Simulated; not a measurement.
# STM images of Rh(331)

Constant-current images of Rh(331), simulated with PBE, 22 × 10 k-points in the plane, at a sample bias of −0.5 V and +0.5 V. Heights count from the topmost atom.

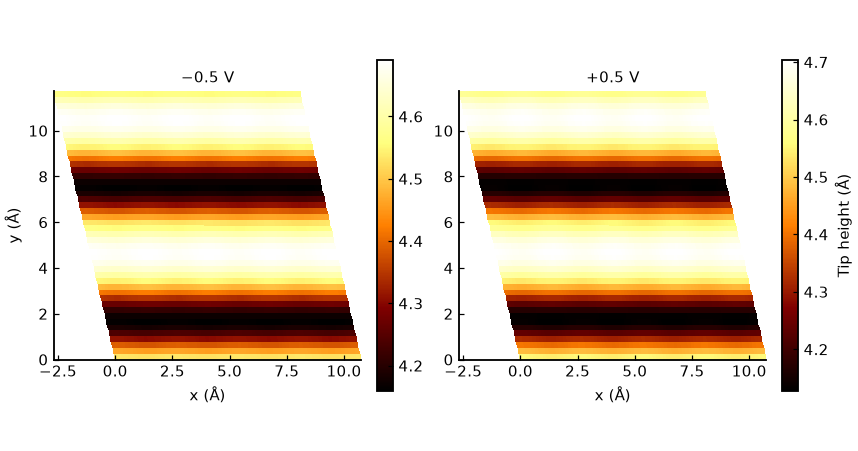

At −0.5 V, where electrons tunnel out of filled states of the sample, the tip stands highest along rows of Rh atoms, the edges of this face's steps, and its height varies by 0.53 Å. At +0.5 V, where electrons tunnel into empty states of the sample, the tip stands highest along rows of Rh atoms, the edges of this face's steps, and its height varies by 0.58 Å. Both polarities show the maximum at the same kind of site. The images rest on the density of states at the tip's centre (Tersoff–Hamann), without a real tip's shape or forces.

Cost of the run (SCF and DOS, PBE, Rh, 11 atoms, k-mesh 22×10×1, cutoff 420 eV): 6 min of wall time on 4 threads of Arm Neoverse V1, shared host.
